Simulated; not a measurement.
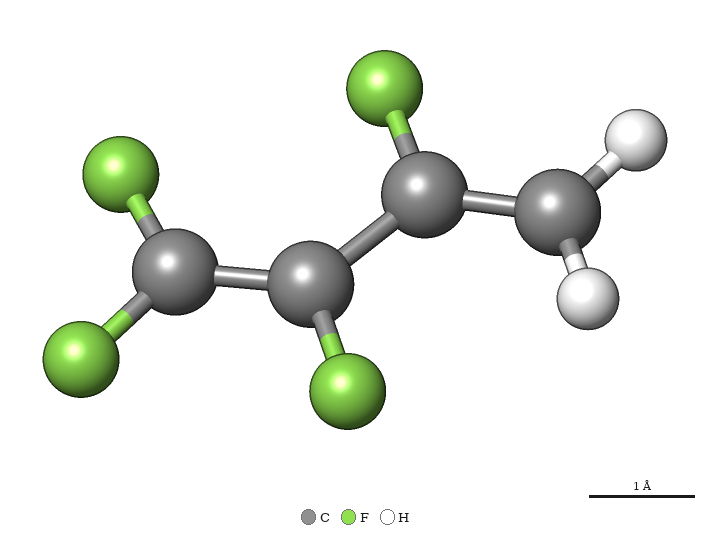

Ball-and-stick drawing of a structure. Every bond is drawn as one stick, whatever its order.

The computed structure is the end point of a PBE0-D4/def2-TZVP optimisation.

> Which formula does it have?

C₄H₂F₄, 10 atoms: 4 carbon, 2 hydrogen and 4 fluorine.

> Name some functional groups or characteristic bonds that it holds.

Among them: alkene, C–F bond.

> How many bonds of each kind are drawn?

4 C–F, 3 C–C, 2 C–H.

> Write the SMILES.

C=C(F)C(F)=C(F)F

> Does it have rings?

It has no ring.

More results for the same structure follow; atom numbers are the same in all pictures, views and colours differ.

Shape

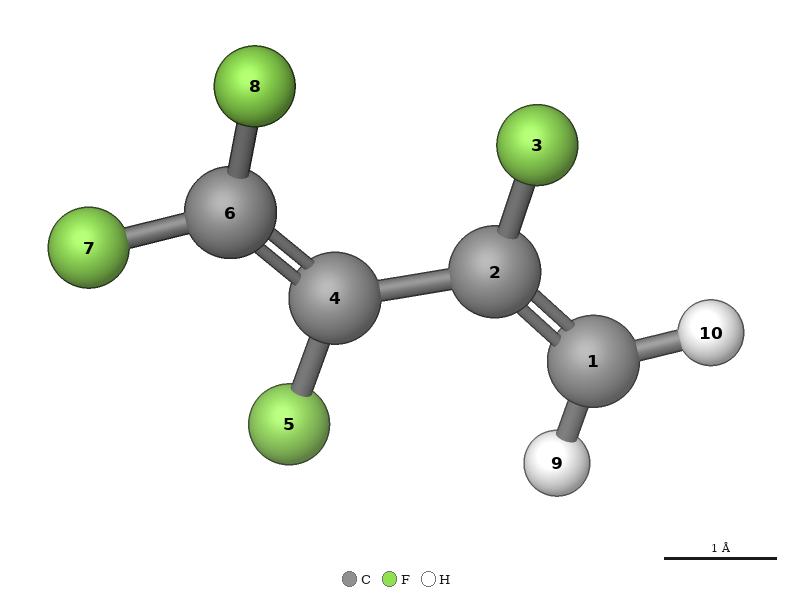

Numbered structure.

Which atoms are bonded, and how long are the bonds?

```
  bond  length (Å)   order
 C1–C2       1.324  double
 C1–H9       1.079  single
C1–H10       1.081  single
 C2–F3       1.336  single
 C2–C4       1.450  single
 C4–F5       1.337  single
 C4–C6       1.333  double
 C6–F7       1.307  single
 C6–F8       1.303  single
```

Dipole moment

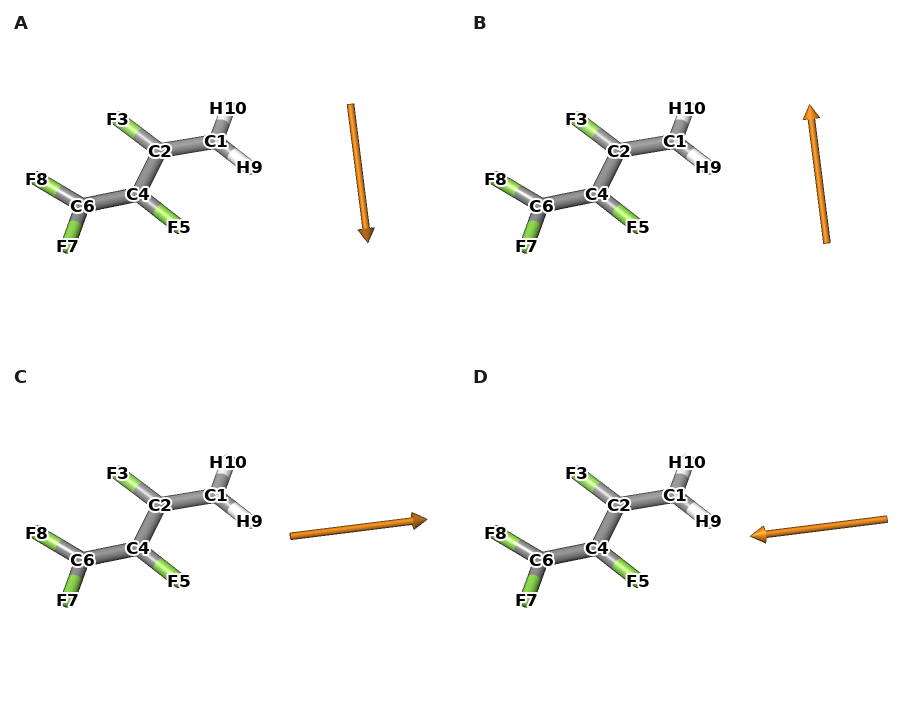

The same molecule four times, each with an arrow. Method: RKS PBE-D4/def2-TZVPP.

> Which arrow points along the dipole moment, from the negative to the positive end?

C. The dipole moment is 0.58 D; it points from the side of F8 to the side of H9, H10 (the outermost atoms at the two ends).

Charges

The questions are on Mulliken charges. Level of theory: RKS ωB97M-V/def2-TZVPP.

Give the Mulliken charges atom by atom.

| atom | value (e) |
| --- | --- |
| C1 | −0.25 |
| C2 | 0.18 |
| F3 | −0.18 |
| C4 | 0.12 |
| F5 | −0.19 |
| C6 | 0.35 |
| F7 | −0.14 |
| F8 | −0.13 |
| H9 | 0.12 |
| H10 | 0.11 |

Thermal motion

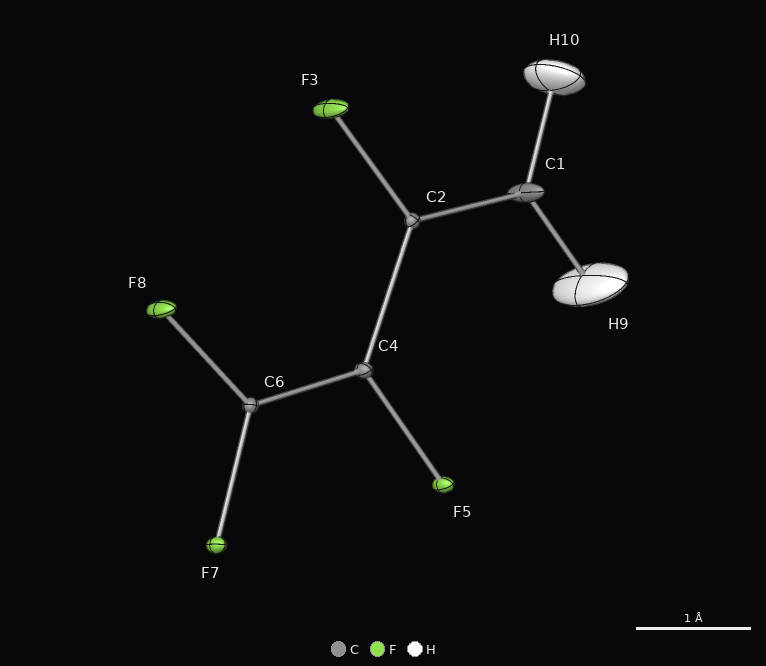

Displacement ellipsoids at the 50 % level, from the internal vibrations of the free molecule (harmonic, no overall translation or rotation; no half-axis is drawn under 0.075 Å). Vibrations computed with RKS PBE0-D4/def2-TZVP. Temperature: 200 K.

> Which atom has the largest mean-square displacement?

H9, with U_eq = 0.0448 Å².

> Does H9 move more along its bond or across it?

Across it: the root-mean-square amplitude is 0.084 Å along the bond and up to 0.324 Å across, since bending and torsion are softer than stretching.

List U_eq and the three principal root-mean-square amplitudes for each kind of atom.

```
atom  U_eq (Å²)   rms amplitudes (Å)
  C1     0.0107  0.039, 0.055, 0.166
  C2     0.0016  0.035, 0.037, 0.047
  F3     0.0096  0.032, 0.062, 0.154
  C4     0.0025  0.033, 0.042, 0.067
  F5     0.0038  0.041, 0.048, 0.086
  C6     0.0018  0.033, 0.037, 0.053
  F7     0.0033  0.035, 0.050, 0.078
  F8     0.0066  0.031, 0.061, 0.123
  H9     0.0448  0.082, 0.151, 0.324
 H10     0.0275  0.085, 0.150, 0.230
```

Mulliken values depend strongly on the basis set and can even reverse the polarity of a bond.

Wall-clock times with 10 atoms in the input: PBE-D4/def2-TZVPP single point, 1.9 s; wB97M-V/def2-TZVPP single point, 8.5 s; PBE0-D4/def2-TZVP relaxation, 20 s; PBE0-D4/def2-TZVP vibrational analysis, 2.2 min. They ran on 8 threads of Arm Neoverse V1. Launch command: `dft run in.yaml --threads 8 --pin off --events-out ev --progress --plain --max-ram 18278MiB`. The times give a sense of scale, and aren't a controlled comparison. The hosts were shared with other jobs. The program was a development build.
